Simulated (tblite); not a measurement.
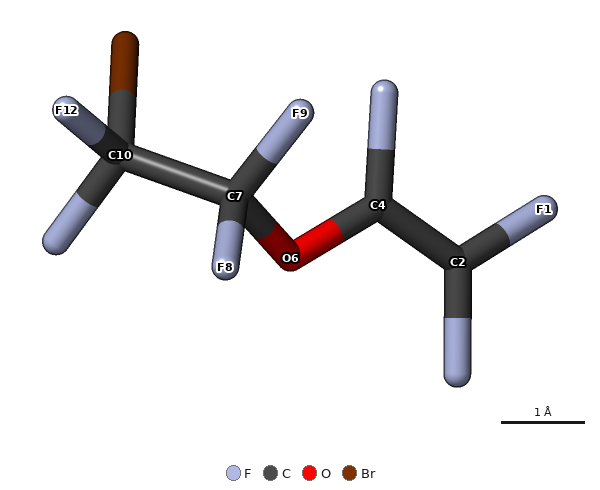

**Figure 1.** The starting structure (stick view, seen at a tilt; atoms are numbered from 1 in the order of the input). Bond lengths as drawn: Br–C 1.96 Å, C–C 1.33 to 1.54 Å, C–F 1.35 to 1.37 Å and C–O 1.38 to 1.42 Å.

## Run report: C₄BrF₇O, geometry relaxation

C₄BrF₇O, computed with GFN2-xTB geometry optimisation, gas phase (tblite 0.8.0).

### Input file
```
{"job": {"xc": "GFN2-xTB", "basis": "xTB", "kind": "relax"}, "charge": 0, "multiplicity": 1}
F      3.050800     1.429600     1.522200
C      2.468800     0.768100     0.488200
F      3.239000     0.377300    -0.549700
C      1.165600     0.491900     0.517300
F      0.447900     0.900200     1.599200
O      0.555500    -0.182200    -0.515900
C     -0.648800    -0.863400    -0.179300
F     -0.508600    -2.109900    -0.714200
F     -0.730700    -1.079400     1.166700
C     -1.924400    -0.208100    -0.740800
F     -1.821400    -0.058500    -2.097800
F     -3.010200    -1.006500    -0.536300
Br    -2.287800     1.541500     0.055700
```

The first line tells a small driver script what to run in tblite; the rest is the geometry in Å.

Machine: 1 CPU thread, shared host.

Run as:
```bash
OMP_NUM_THREADS=1 python <driver script> task.json out
```

### Output
```
step      E/eV     max force
  0   -1354.25443    2.122
  1   -1354.46049    1.092
  2   -1354.51258    1.034
  3   -1354.53889    0.463
  4   -1354.56392    0.453
  5   -1354.58373    0.370
  6   -1354.58988    0.252
  7   -1354.59457    0.214
  8   -1354.59889    0.245
  9   -1354.60377    0.200
 10   -1354.60763    0.165
 11   -1354.61133    0.203
 12   -1354.61550    0.232
 13   -1354.61998    0.208
 14   -1354.62376    0.183
 15   -1354.62694    0.150
 16   -1354.63034    0.182
 17   -1354.63401    0.205
 18   -1354.63732    0.163
 19   -1354.64024    0.130
 20   -1354.64356    0.169
 21   -1354.64824    0.222
 22   -1354.65428    0.219
 23   -1354.66070    0.214
 24   -1354.66742    0.228
 25   -1354.67476    0.252
 26   -1354.68207    0.323
 27   -1354.68783    0.227
 28   -1354.69217    0.283
 29   -1354.69777    0.220
 30   -1354.70583    0.217
 31   -1354.71731    0.362
 32   -1354.72974    0.540
 33   -1354.74461    0.398
 34   -1354.75716    0.275
 35   -1354.76942    0.335
 36   -1354.77199    0.254
 37   -1354.77527    0.142
 38   -1354.77908    0.160
 39   -1354.78104    0.154
 40   -1354.78325    0.107
 41   -1354.78482    0.109
 42   -1354.78652    0.097
 43   -1354.78782    0.091
 44   -1354.78886    0.066
 45   -1354.78955    0.057
 46   -1354.79020    0.075
 47   -1354.79084    0.075
 48   -1354.79163    0.066
 49   -1354.79226    0.064
 50   -1354.79287    0.071
 51   -1354.79360    0.089
 52   -1354.79467    0.090
 53   -1354.79626    0.125
 54   -1354.79845    0.145
 55   -1354.80109    0.138
 56   -1354.80389    0.155
 57   -1354.80696    0.172
 58   -1354.80997    0.179
 59   -1354.81323    0.202
 60   -1354.81595    0.147
 61   -1354.81827    0.089
 62   -1354.81916    0.108
 63   -1354.82052    0.098
 64   -1354.82136    0.060
 65   -1354.82197    0.086
 66   -1354.82234    0.084
 67   -1354.82282    0.090
 68   -1354.82350    0.068
 69   -1354.82423    0.088
 70   -1354.82495    0.069
 71   -1354.82551    0.067
 72   -1354.82607    0.073
 73   -1354.82683    0.081
 74   -1354.82763    0.091
 75   -1354.82813    0.059
 76   -1354.82836    0.050
 77   -1354.82853    0.049
 78   -1354.82872    0.035
 79   -1354.82872    0.035
 80   -1354.82881    0.031
 81   -1354.82892    0.036
 82   -1354.82899    0.028
 83   -1354.82908    0.027
 84   -1354.82921    0.033
 85   -1354.82935    0.035
 86   -1354.82950    0.033
 87   -1354.82964    0.029
 88   -1354.82973    0.023
 89   -1354.82979    0.016
 90   -1354.82982    0.016
 91   -1354.82986    0.014
 92   -1354.82990    0.016
 93   -1354.82993    0.018
 94   -1354.82997    0.023
 95   -1354.83002    0.023
 96   -1354.83010    0.033
 97   -1354.83022    0.042
 98   -1354.83035    0.035
 99   -1354.83048    0.041
100   -1354.83063    0.045
101   -1354.83080    0.040
102   -1354.83097    0.043
103   -1354.83112    0.032
104   -1354.83123    0.030
105   -1354.83134    0.030
106   -1354.83147    0.043
107   -1354.83161    0.035
108   -1354.83172    0.030
109   -1354.83181    0.029
110   -1354.83191    0.032
111   -1354.83202    0.035
112   -1354.83210    0.027
113   -1354.83216    0.020
114   -1354.83219    0.016
115   -1354.83222    0.018
116   -1354.83225    0.016
117   -1354.83227    0.019
118   -1354.83230    0.018
119   -1354.83235    0.028
120   -1354.83243    0.036
121   -1354.83254    0.038
122   -1354.83267    0.027
123   -1354.83280    0.040
124   -1354.83290    0.033
125   -1354.83300    0.026
126   -1354.83310    0.023
127   -1354.83318    0.029
128   -1354.83328    0.029
129   -1354.83337    0.025
130   -1354.83344    0.025
131   -1354.83349    0.020
132   -1354.83354    0.019
133   -1354.83357    0.017
134   -1354.83360    0.019
135   -1354.83364    0.020
136   -1354.83367    0.020
137   -1354.83370    0.016
138   -1354.83372    0.010
139   -1354.83372    0.009
140   -1354.83373    0.010
141   -1354.83375    0.013
142   -1354.83376    0.012
143   -1354.83378    0.015
144   -1354.83381    0.013
145   -1354.83384    0.020
146   -1354.83387    0.017
147   -1354.83388    0.009
148   -1354.83389    0.009
149   -1354.83389    0.007
150   -1354.83390    0.009
151   -1354.83391    0.007
152   -1354.83391    0.007
153   -1354.83392    0.007
154   -1354.83392    0.005
155   -1354.83393    0.004
```

### Trajectory as extended XYZ (Å, eV, eV/Å), 12 frames, from step=0 to step=155
```
13
Properties=species:S:1:pos:R:3:forces:R:3 step=0 energy=-1354.25443
F     3.0508    1.4296    1.5222   -0.2150  -0.7530  -1.5790
C     2.4688    0.7681    0.4882    0.6920   0.0460   0.1680
F     3.2390    0.3773   -0.5497   -0.3580   0.6690   1.3470
C     1.1656    0.4919    0.5173   -0.1320   0.1390   0.4800
F     0.4479    0.9002    1.5992    0.4100  -0.2650  -1.1400
O     0.5555   -0.1822   -0.5159   -1.6890   0.1220   1.2780
C    -0.6488   -0.8634   -0.1793    1.5720  -0.8350   0.3180
F    -0.5086   -2.1099   -0.7142   -0.2790   0.7250   0.1540
F    -0.7307   -1.0794    1.1667   -0.3040   0.1810  -1.1960
C    -1.9244   -0.2081   -0.7408   -0.9200  -0.1540  -0.8890
F    -1.8214   -0.0585   -2.0978    0.0770  -0.1300   1.2530
F    -3.0102   -1.0065   -0.5363    1.0010   0.5760  -0.0550
Br   -2.2878    1.5415    0.0557    0.1480  -0.3200  -0.1390
13
Properties=species:S:1:pos:R:3:forces:R:3 step=14 energy=-1354.62376
F     3.1304    1.4177    1.4073    0.0320  -0.0470  -0.0520
C     2.4735    0.7404    0.4851   -0.0020  -0.0550   0.0050
F     3.2545    0.3412   -0.4944   -0.0110  -0.0220  -0.0350
C     1.1637    0.5167    0.5655   -0.0020   0.0020   0.1210
F     0.4893    0.9763    1.6179   -0.0830   0.0290   0.1020
O     0.4110   -0.0462   -0.4217   -0.0540   0.0590  -0.0360
C    -0.6557   -0.8737   -0.1641    0.0790  -0.0600  -0.0400
F    -0.4266   -2.0528   -0.7745    0.0180  -0.0050   0.0540
F    -0.8502   -1.1511    1.1284    0.1220   0.0580  -0.0150
C    -1.9435   -0.2441   -0.7547   -0.1180   0.0090  -0.1390
F    -1.8079   -0.0985   -2.0721    0.0510   0.0480  -0.0610
F    -3.0061   -1.0199   -0.5548    0.0270  -0.0210   0.1120
Br   -2.2368    1.4945    0.0473   -0.0590   0.0060  -0.0170
13
Properties=species:S:1:pos:R:3:forces:R:3 step=28 energy=-1354.69217
F     3.3492    1.1424    1.3144   -0.1690  -0.1360   0.0360
C     2.4382    0.6329    0.5116    0.0630  -0.0100   0.0360
F     2.9849    0.1100   -0.5722   -0.0790   0.1640   0.0820
C     1.1173    0.6492    0.6997    0.1710  -0.0950  -0.1250
F     0.5152    1.0641    1.8134    0.2190   0.0950  -0.1170
O     0.2732    0.3005   -0.3200   -0.1150   0.0050   0.1540
C    -0.6093   -0.7388   -0.1728    0.0570   0.0710  -0.1120
F    -0.1206   -1.8351   -0.7978   -0.1640   0.1220   0.1960
F    -0.8098   -1.0791    1.1069    0.0240  -0.0600  -0.1410
C    -1.9610   -0.3007   -0.8082    0.1390  -0.0680   0.0390
F    -1.8445   -0.2028   -2.1300   -0.0180  -0.0400   0.0050
F    -2.9153   -1.1878   -0.5398   -0.0270   0.0860  -0.0220
Br   -2.4217    1.4458   -0.0899   -0.1020  -0.1340  -0.0300
13
Properties=species:S:1:pos:R:3:forces:R:3 step=42 energy=-1354.78652
F     3.3850    0.6809    1.3345    0.0500   0.0220  -0.0210
C     2.4101    0.4980    0.4728    0.0430  -0.0270  -0.0350
F     2.8483    0.0530   -0.6862   -0.0580   0.0000   0.0720
C     1.1320    0.7564    0.7398   -0.0440   0.0160  -0.0850
F     0.7529    1.2292    1.9257    0.0140  -0.0410   0.0340
O     0.1026    0.6133   -0.1555   -0.0350   0.0110  -0.0420
C    -0.5954   -0.5587   -0.1440   -0.0370   0.0380   0.0260
F     0.0947   -1.5380   -0.7655   -0.0040   0.0020   0.0600
F    -0.8139   -0.9980    1.1056    0.0090  -0.0620   0.0510
C    -1.9658   -0.3556   -0.8416   -0.0060   0.0170  -0.0350
F    -1.8253   -0.3337   -2.1640    0.0540  -0.0020  -0.0410
F    -2.7839   -1.3640   -0.5397    0.0430   0.0660  -0.0080
Br   -2.7458    1.3176   -0.2667   -0.0290  -0.0390   0.0250
13
Properties=species:S:1:pos:R:3:forces:R:3 step=56 energy=-1354.80389
F     3.4309    0.6218    1.2006   -0.0060  -0.0310   0.0000
C     2.3800    0.4627    0.4290   -0.0570   0.0230  -0.0010
F     2.6949   -0.0145   -0.7536    0.0840  -0.0150  -0.0830
C     1.1319    0.7695    0.7773    0.0810   0.1290   0.0300
F     0.8438    1.2427    1.9884   -0.0290  -0.0140  -0.0090
O     0.0523    0.6748   -0.0646   -0.0720   0.0170   0.0750
C    -0.6141   -0.5112   -0.0753    0.0340  -0.0810   0.0520
F     0.1508   -1.4732   -0.6396   -0.0960  -0.0490   0.0530
F    -0.8920   -0.9503    1.1637    0.0090  -0.0150   0.0530
C    -1.9328   -0.3580   -0.8671    0.0390   0.0240  -0.0670
F    -1.6523   -0.2794   -2.1673   -0.1140   0.0080  -0.0220
F    -2.7201   -1.4141   -0.6709    0.0800  -0.0210  -0.0780
Br   -2.8777    1.2295   -0.3053    0.0470   0.0240  -0.0050
13
Properties=species:S:1:pos:R:3:forces:R:3 step=70 energy=-1354.82495
F     3.4636    0.5892    1.0503    0.0090   0.0140  -0.0090
C     2.3597    0.4615    0.3497    0.0230  -0.0220  -0.0170
F     2.5925    0.0038   -0.8632   -0.0130   0.0380   0.0560
C     1.1445    0.7769    0.7947    0.0150  -0.0430  -0.0250
F     0.9402    1.2344    2.0269    0.0060  -0.0150   0.0120
O     0.0080    0.6731    0.0323    0.0120   0.0320  -0.0020
C    -0.6569   -0.5143    0.0314   -0.0270   0.0330   0.0050
F     0.1306   -1.5205   -0.4021   -0.0140   0.0030   0.0080
F    -1.0604   -0.8820    1.2606    0.0050   0.0310   0.0070
C    -1.8810   -0.3560   -0.8993   -0.0020  -0.0270  -0.0110
F    -1.4681   -0.1332   -2.1461   -0.0090  -0.0540  -0.0290
F    -2.6160   -1.4652   -0.8966    0.0010  -0.0160  -0.0470
Br   -2.9611    1.1328   -0.3234   -0.0060   0.0270   0.0510
13
Properties=species:S:1:pos:R:3:forces:R:3 step=84 energy=-1354.82921
F     3.4744    0.5840    1.0439   -0.0070   0.0080  -0.0120
C     2.3709    0.4648    0.3415   -0.0120  -0.0070  -0.0210
F     2.6021    0.0435   -0.8836    0.0320   0.0070   0.0020
C     1.1517    0.7621    0.7872    0.0000  -0.0070   0.0120
F     0.9380    1.1796    2.0320   -0.0010   0.0010   0.0240
O     0.0213    0.6714    0.0136    0.0220  -0.0070  -0.0010
C    -0.6674   -0.5032    0.0416   -0.0170   0.0030  -0.0030
F     0.1100   -1.5379   -0.3396   -0.0010  -0.0040  -0.0060
F    -1.0961   -0.8161    1.2775   -0.0050   0.0050  -0.0010
C    -1.8776   -0.3601   -0.9095   -0.0090   0.0150   0.0200
F    -1.4574   -0.1217   -2.1505   -0.0020  -0.0080   0.0020
F    -2.5987   -1.4782   -0.9302    0.0030   0.0060   0.0000
Br   -2.9757    1.1123   -0.3086   -0.0030  -0.0110  -0.0170
13
Properties=species:S:1:pos:R:3:forces:R:3 step=98 energy=-1354.83035
F     3.4801    0.6063    1.0458    0.0010  -0.0100  -0.0130
C     2.3824    0.4726    0.3362   -0.0080   0.0100   0.0100
F     2.6289    0.0688   -0.8911    0.0070   0.0100  -0.0030
C     1.1590    0.7460    0.7863   -0.0010   0.0080   0.0070
F     0.9449    1.1419    2.0389   -0.0030  -0.0050   0.0030
O     0.0290    0.6637    0.0117   -0.0130  -0.0090   0.0130
C    -0.6770   -0.5005    0.0456    0.0230  -0.0140  -0.0030
F     0.0900   -1.5452   -0.3321   -0.0030  -0.0140   0.0120
F    -1.1141   -0.8050    1.2805    0.0200   0.0200   0.0000
C    -1.8837   -0.3562   -0.9083    0.0180  -0.0270  -0.0140
F    -1.4578   -0.1346   -2.1508   -0.0100   0.0130  -0.0010
F    -2.6029   -1.4762   -0.9194   -0.0240   0.0040  -0.0040
Br   -2.9831    1.1189   -0.3279   -0.0070   0.0140  -0.0080
13
Properties=species:S:1:pos:R:3:forces:R:3 step=112 energy=-1354.83210
F     3.4931    0.6389    1.0442    0.0050   0.0000  -0.0100
C     2.4024    0.5049    0.3240   -0.0030   0.0040  -0.0040
F     2.6667    0.1818   -0.9236   -0.0010  -0.0010   0.0080
C     1.1690    0.7102    0.7821   -0.0150   0.0010  -0.0030
F     0.9357    1.0292    2.0532    0.0080  -0.0030   0.0090
O     0.0488    0.6317   -0.0066   -0.0100   0.0130  -0.0060
C    -0.6905   -0.5105    0.0576   -0.0110  -0.0010   0.0020
F     0.0489   -1.5891   -0.2760    0.0010  -0.0110  -0.0030
F    -1.1473   -0.7573    1.2975   -0.0010  -0.0120   0.0100
C    -1.8870   -0.3610   -0.9104   -0.0080   0.0180   0.0030
F    -1.4507   -0.1723   -2.1541    0.0090   0.0000  -0.0050
F    -2.6364   -1.4609   -0.9050    0.0060   0.0050   0.0080
Br   -2.9571    1.1548   -0.3678    0.0200  -0.0140  -0.0110
13
Properties=species:S:1:pos:R:3:forces:R:3 step=126 energy=-1354.83310
F     3.4945    0.6646    1.0206    0.0100  -0.0090  -0.0070
C     2.3979    0.5248    0.3105    0.0050   0.0050   0.0000
F     2.6535    0.2390   -0.9478   -0.0040   0.0040   0.0010
C     1.1670    0.6927    0.7900    0.0170   0.0110   0.0110
F     0.9482    0.9680    2.0741   -0.0090   0.0020  -0.0020
O     0.0403    0.6200    0.0116    0.0110  -0.0070   0.0190
C    -0.7007   -0.5216    0.0741   -0.0030   0.0060  -0.0030
F     0.0376   -1.6033   -0.2534   -0.0070   0.0120   0.0070
F    -1.1676   -0.7647    1.3107   -0.0060  -0.0060  -0.0120
C    -1.8818   -0.3619   -0.9099   -0.0030  -0.0030  -0.0140
F    -1.4193   -0.2099   -2.1499    0.0020  -0.0040  -0.0140
F    -2.6592   -1.4415   -0.8961   -0.0120   0.0010   0.0110
Br   -2.9147    1.1944   -0.4190   -0.0010  -0.0120   0.0030
13
Properties=species:S:1:pos:R:3:forces:R:3 step=140 energy=-1354.83373
F     3.5054    0.6795    0.9971    0.0010  -0.0040   0.0000
C     2.3984    0.5439    0.3027   -0.0010   0.0000   0.0020
F     2.6361    0.2983   -0.9678    0.0000  -0.0010  -0.0020
C     1.1719    0.6765    0.8041   -0.0020   0.0010  -0.0020
F     0.9617    0.9141    2.0968   -0.0020  -0.0060  -0.0010
O     0.0399    0.6107    0.0321   -0.0060   0.0040  -0.0010
C    -0.7086   -0.5267    0.0843    0.0040   0.0020   0.0010
F     0.0273   -1.6131   -0.2307    0.0010   0.0070  -0.0010
F    -1.1972   -0.7664    1.3133    0.0020   0.0040   0.0000
C    -1.8773   -0.3635   -0.9153    0.0080  -0.0050   0.0030
F    -1.4032   -0.2501   -2.1551   -0.0020  -0.0030   0.0040
F    -2.6781   -1.4258   -0.8810    0.0000   0.0050  -0.0010
Br   -2.8808    1.2232   -0.4650   -0.0050  -0.0020  -0.0030
13
Properties=species:S:1:pos:R:3:forces:R:3 step=155 energy=-1354.83393
F     3.5055    0.6656    0.9918    0.0000  -0.0010  -0.0010
C     2.3951    0.5437    0.3003   -0.0010   0.0010  -0.0020
F     2.6266    0.3137   -0.9744   -0.0010   0.0010   0.0030
C     1.1710    0.6771    0.8076    0.0020  -0.0030  -0.0010
F     0.9659    0.8964    2.1043    0.0000   0.0010  -0.0020
O     0.0357    0.6200    0.0394    0.0010   0.0020   0.0010
C    -0.7084   -0.5205    0.0869    0.0000   0.0000   0.0010
F     0.0339   -1.6027   -0.2276    0.0020  -0.0010   0.0000
F    -1.1988   -0.7638    1.3145   -0.0020   0.0000   0.0010
C    -1.8750   -0.3647   -0.9157   -0.0030   0.0020   0.0000
F    -1.3986   -0.2637   -2.1556    0.0010   0.0020   0.0010
F    -2.6765   -1.4263   -0.8730    0.0000  -0.0010  -0.0010
Br   -2.8808    1.2257   -0.4832    0.0010  -0.0020  -0.0010
```

### Summary

| quantity | value |
| --- | --- |
| outcome | converged |
| total energy | −1354.8339 eV |
| wall time | 1.1 s |
| peak memory | 0.18 GiB |

Hardware used: one thread of Arm Neoverse V2. The machine was shared with other jobs.
